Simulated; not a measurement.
# A CaSnO3/PbZrO3 heterostructure: alignment and tunnelling, part 6 of 6

Aim: the band alignment of CaSnO3/PbZrO3 and what a thin layer of the second crystal passes. The lead is CaSnO3 perovskite(001) and the layer set into it PbZrO3 perovskite(001), on a common net of side 4.06 Å (+0.0 % and -3.1 % against typed lattice constants near PBE's). Layer spacings come from each crystal relaxed along the normal on that net, and the joins take the mean spacing. The first steps treat the bulk crystals alone. PBEsol has lattice constants of its own, so the true strain differs.

PBEsol DFT, plane waves, PAW files (the session's first sound run).

So far. Step 11 (Band offsets): The valence offset is +0.09 eV. Inside the windows the averaged potential varies by 0.011 eV at most, within the program's limit of 0.03 eV. By hand: the valence edge lies +2.902 eV from the mean potential in the first crystal and +4.944 eV in the second, and the means differ by -1.951 eV across the join, so the offset is (+4.944) − (+2.902) + (-1.951) = +0.090 eV. Step 13 (Relaxation): The largest force component on a free atom ends at 0.020 eV/Å.

The structure was built from a prototype and need not be the compound's stable phase.

### Step 14. T(E) with relaxed joins, stack CaSnO3 10 / PbZrO3 8, barrier thickness 16.71 Å

This step: PBEsol DFT, plane waves, PAW files; ballistic transmission by layer matching, the first crystal as both leads.

T(E) again on the relaxed positions.

File input.yaml:

```yaml
crystal:
  lattice:
    - [4.06, 0.0, 0.0]
    - [0.0, 4.06, 0.0]
    - [0.0, 0.0, 36.757572791]
  atoms:
    - { symbol: O, position: [0.5, 0.5, -3.45383e-05] }
    - { symbol: Ca, position: [0.0, 0.0, 0.0006932345] }
    - { symbol: O, position: [0.5, 0.0, 0.0541909575] }
    - { symbol: O, position: [0.0, 0.5, 0.0541909575] }
    - { symbol: Sn, position: [0.5, 0.5, 0.0542820497] }
    - { symbol: O, position: [0.5, 0.5, 0.1088002583] }
    - { symbol: Ca, position: [0.0, 0.0, 0.1088002583] }
    - { symbol: O, position: [0.5, 0.0, 0.1632003875] }
    - { symbol: O, position: [0.0, 0.5, 0.1632003875] }
    - { symbol: Sn, position: [0.5, 0.5, 0.1632003875] }
    - { symbol: O, position: [0.5, 0.5, 0.2176005166] }
    - { symbol: Ca, position: [0.0, 0.0, 0.2176005166] }
    - { symbol: O, position: [0.5, 0.0, 0.2720006458] }
    - { symbol: O, position: [0.0, 0.5, 0.2720006458] }
    - { symbol: Sn, position: [0.5, 0.5, 0.2720006458] }
    - { symbol: O, position: [0.5, 0.5, 0.3264007749] }
    - { symbol: Ca, position: [0.0, 0.0, 0.3264007749] }
    - { symbol: O, position: [0.5, 0.0, 0.3808009041] }
    - { symbol: O, position: [0.0, 0.5, 0.3808009041] }
    - { symbol: Sn, position: [0.5, 0.5, 0.3808009041] }
    - { symbol: O, position: [0.5, 0.5, 0.4352555184] }
    - { symbol: Ca, position: [0.0, 0.0, 0.434695045] }
    - { symbol: O, position: [0.5, 0.0, 0.4883839526] }
    - { symbol: O, position: [0.0, 0.5, 0.4883839526] }
    - { symbol: Sn, position: [0.5, 0.5, 0.4898465112] }
    - { symbol: O, position: [0.5, 0.5, 0.5450173796] }
    - { symbol: Pb, position: [0.0, 0.0, 0.5441382698] }
    - { symbol: O, position: [0.5, 0.0, 0.6023464384] }
    - { symbol: O, position: [0.0, 0.5, 0.6023464384] }
    - { symbol: Zr, position: [0.5, 0.5, 0.6022341145] }
    - { symbol: O, position: [0.5, 0.5, 0.658905861] }
    - { symbol: Pb, position: [0.0, 0.0, 0.658618944] }
    - { symbol: O, position: [0.5, 0.0, 0.7160756472] }
    - { symbol: O, position: [0.0, 0.5, 0.7160756472] }
    - { symbol: Zr, position: [0.5, 0.5, 0.7160592211] }
    - { symbol: O, position: [0.5, 0.5, 0.7730573506] }
    - { symbol: Pb, position: [0.0, 0.0, 0.7729866344] }
    - { symbol: O, position: [0.5, 0.0, 0.830247107] }
    - { symbol: O, position: [0.0, 0.5, 0.830247107] }
    - { symbol: Zr, position: [0.5, 0.5, 0.8301023577] }
    - { symbol: O, position: [0.5, 0.5, 0.8871806736] }
    - { symbol: Pb, position: [0.0, 0.0, 0.887538241] }
    - { symbol: O, position: [0.5, 0.0, 0.9459728267] }
    - { symbol: O, position: [0.0, 0.5, 0.9459728267] }
    - { symbol: Zr, position: [0.5, 0.5, 0.9441948075] }
kpoints:
  mp_grid: { grid: [6, 6, 1] }
scf:
  occupations: { method: fixed }
  max_iter: 120
hamiltonian:
  xc: pbesol
output:
  eigenvalues: true
  dos: null
  transmission:
    leads: [[10, 15]]
    kpoints: [[0.0, 0.0], [0.5, 0.5]]
    e_range: [-1.5, 3.5]
    de: 0.06
  write_potential: true
  write_density: true
  volumetric_format: npy
checkpoint:
  write: relaxed.run
  compress: false
  write_wavefunctions: false
```

Run with:

```console
$ dft run input.yaml --threads 8 --pin off --max-ram 20480MiB --backend cpu --events-out ev --progress --plain --runs-dir out
```

Numbers of over 12 decimals in the logs are rounded to 6 here.

Output:

```text
[...]
Crystal: 45 atoms, lattice volume = 605.897 Å³
Basis set: ecut = 420 eV, 11899 PW (Γ)
Bands: 238, of which v1, the nominal top of the filled ones, is band 193 counted from 1 (192 counted from 0)
Symmetry: 8 space group operations
[...]
k-points: 10 of 36
[...]
SCF iter   1: F=—  HF=-117428.955507 eV  |F-HF|=—  |Δ(HF+E_count)|=         —  Δρ=1.68e-2  dr2=1.49e0  ethr=1.77e-3  ⟨swp⟩=4.9  Hψ=8350  notcnv=0  defer=419
[...]
SCF iter  10: F=-117428.590850 eV  HF=-117428.590850 eV  |F-HF|=4.39e-9  |Δ(HF+E_count)|=   1.35e-8  Δρ=1.69e-6  dr2=1.51e-8  ethr=2.59e-11  ⟨swp⟩=16.8  Hψ=15239  notcnv=0
SCF 1 converged in 10 iterations: F = -117428.590850 eV  dr2 = 1.51e-8
[...]
transmission: 14 of 120 steps passed
transmission: 30 of 120 steps passed
[...]
transmission: 120 of 120 steps passed
SCF converged after 10 iterations
Free energy (F): -117428.590850 eV
[...]
Internal energy: -117428.590850 eV  (E = F + TS)
E sigma→0 (E₀):  -117428.590850 eV
Fermi energy:    9.390132 eV
[...]
--- Band table (eV; the first three rows and the last of 10) ---
  k-point 0: bands = [... 189 lower, 8.8658, 8.8658, 9.0651, 9.0651, 11.1183, 11.8148, 11.9748, 12.6961, ... 41 higher]
  k-point 1: bands = [... 189 lower, 8.7496, 8.7732, 8.8023, 8.9908, 11.9643, 12.4199, 12.4679, 12.9401, ... 41 higher]
  k-point 2: bands = [... 189 lower, 8.8561, 8.9243, 8.9735, 9.0603, 12.6125, 12.7623, 13.0295, 13.1408, ... 41 higher]
  k-point 9: bands = [... 189 lower, 9.3205, 9.3205, 9.3415, 9.3901, 13.5614, 13.8728, 13.8728, 13.9658, ... 41 higher]
--- Transmission ---
  basis      : 145 plane waves across, 60 finite elements along
  points     : 2, as listed
[...]
channels       : 0.000000e0 a spin
[...]
slowest decay  : 0.1700 /Å at (0.0000, 0.0000)
  junction   : crystal 0 to crystal 0, 8.30 to 41.06 Å
    transmission   : 0.000000e0 a spin
[...]
```

Wall time 23 s (8 threads of INTEL XEON PLATINUM 8581C at 2.10GHz (Emerald Rapids), shared host); peak memory 5.2 GiB.

This step gave:

```yaml
free_energy: -117428.5908 eV
gap_on_the_k_mesh: 1.728 eV
potential_step_in_the_lower_lead: 76.3 meV
```

One spin. The transmission, mean over the listed wavevectors by energy, zero at the highest filled level on the SCF mesh:

```tsv
energy (eV)	transmission, mean over the listed wavevectors
-1.5000	1.53
-1.3800	1.63
-1.2600	1.27
-1.0200	1.01
-0.7800	0.714
-0.4800	0.977
-0.2400	0.00773
0.0000	0
0.2400	0
0.4800	0
0.7200	0
1.0200	0
1.2600	0
1.5000	7.1e-6
1.7400	6.7e-5
1.9800	1.6e-4
2.2200	5.8e-4
2.5200	0.0323
2.5800	0.306
2.7600	0.0109
3.0000	0.00901
3.2400	0.0815
3.3000	0.315
```

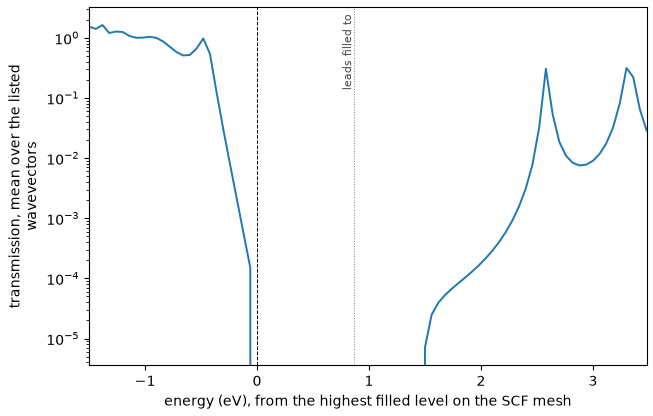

Transmission, mean over the listed wavevectors against energy.

At the listed wavevectors the lead's channels close after -0.06 eV and open again at +1.50 eV (grid energies). At +1.70 eV, 0.2 eV over the upper of these grid energies, the mean transmission is 5.8e-5, and at -0.26 eV it is 0.015. In the worse lead the potential repeats within 76 meV, which the program flags as too much for a lead, so the lead is short or a field runs through it.

### Step 15. Band offsets on the relaxed joins

This step: Band offsets by the line-up of averaged potentials, PBEsol DFT, plane waves, PAW files.

The spacings at the joins set the interface dipole, so the alignment is repeated on the relaxed stack.

File align.yaml:

```yaml
offset:
  left:
    bulk: { run: CaSnO3.run }
    window: [5.682, 12.363]
    period: 3.9992
  right:
    bulk: { run: PbZrO3.run }
    window: [24.568, 30.139]
    period: 4.1904
  interface: { run: relaxed.run, axis: 3 }
```

Run with:

```console
$ dft align-bands align.yaml -- --threads 8 --pin off
```

Output:

```text
valence offset -0.061 eV, conduction offset +0.678 eV (right less left)
[...]
line-up -2.1026 eV
  of the cell's run: the potential's macroscopic average varies by 0.0738 eV from 5.682 to 12.363 Å, more than 0.03 eV: the crystal is too thin there to have an interior, or the window reaches out of it, or the period is not the layers'; the potential's macroscopic average varies by 0.0848 eV from 24.568 to 30.139 Å, more than 0.03 eV: the crystal is too thin there to have an interior, or the window reaches out of it, or the period is not the layers'
```

Run time: 0.08 s. Hardware: 8 threads.

Numbers from this step:

```yaml
valence_band_offset: -0.06140 eV
conduction_band_offset: 0.6775 eV
line_up_of_the_mean_potentials: -2.103 eV
climb_of_the_potential_across_the_left_window: -0.07377 eV
climb_of_the_potential_across_the_right_window: 0.08479 eV
```

The valence offset is -0.06 eV. The program warns that the averaged potential varies by up to 0.085 eV inside a window, over its limit of 0.03 eV, so these middles are not quite bulk-like. The climbs have opposite signs, a built-in field, so the offset depends on where the windows lie. By hand: the valence edge lies +2.902 eV from the mean potential in the first crystal and +4.944 eV in the second, and the means differ by -2.103 eV across the join, so the offset is (+4.944) − (+2.902) + (-2.103) = -0.061 eV.

### Step 16. Summary of results

- valence-band offset (barrier less lead): 0.0898 eV
- conduction-band offset (barrier less lead): 0.829 eV
- valence-band offset, relaxed joins: -0.0614 eV
- conduction-band offset, relaxed joins: 0.678 eV

What this shows: On joins as laid the valence offset is +0.09 eV and the conduction offset +0.83 eV. The gaps are staggered (type II): the layer blocks electrons and collects holes. Relaxing the joins moves the cell's gap from 1.74 to 1.73 eV. The offsets join the lowest edges, whatever their valley, so carriers of one wavevector can meet a higher barrier. On relaxed joins the offsets are -0.06 and +0.68 eV. The averaged potential varies inside a window by more than the smaller offset, so the type isn't settled. A semilocal functional narrows gaps, and that error enters the offsets. The transmission is the mean over the listed wavevectors alone, without spin-orbit coupling.

[Logs are printed without paths, hosts, clocks, repeated set-up lines and the standing remarks that a program may print on its own settings, such as how far it seeks lower states.]

[Hosts, paths, dates, database ids (printed as entryN), source tags and the programs' standing remarks are cut or masked in the printed files.]
